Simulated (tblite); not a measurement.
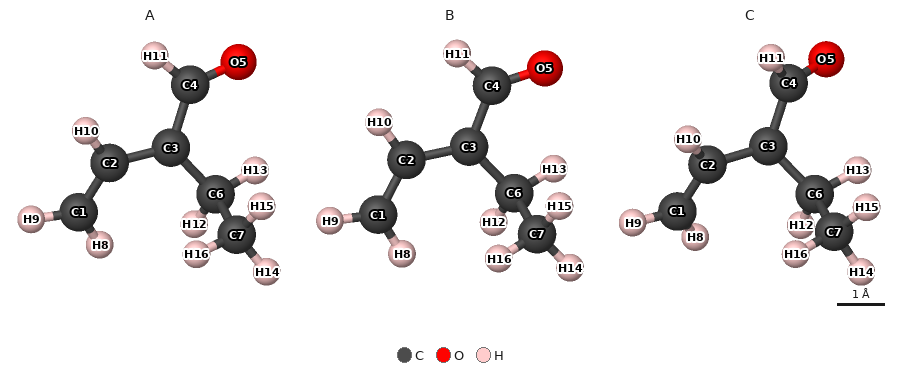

3 geometries from one relaxation of C$_{6}$H$_{9}$O (multiplicity 2), in shuffled order. A ball-and-stick model, seen face on.

Computed with GFN2-xTB geometry optimisation, gas phase (tblite). 

**Put them in the order of the run, from the start to the converged end.**

C, A, B. They are steps 0, 20, 62, at +72.9 kJ/mol, +7.52 kJ/mol relative to the last. The energy falls by 72.9 kJ/mol in 62 geometry steps. O5 moves most after the best rigid fit: 0.84 Å. By element the largest moves are O 0.84 Å, H 0.77 Å, C 0.24 Å. Some distances before and after: C2–C3 1.460 → 1.408 Å, C6–C7 1.494 → 1.536 Å, C6–H13 1.126 → 1.092 Å, C3–C6 1.461 → 1.490 Å. Bond angles that change, for instance: C3–C4–H11 121.0° → 114.5°, C3–C6–C7 117.2° → 110.8°, C3–C4–O5 119.3° → 125.2°. Among other motions, groups turn about C3–C4 by about 35°, C2–C3 by about 35°. Cost: 0.53 s on 1 thread of Arm Neoverse N1, on a shared host.
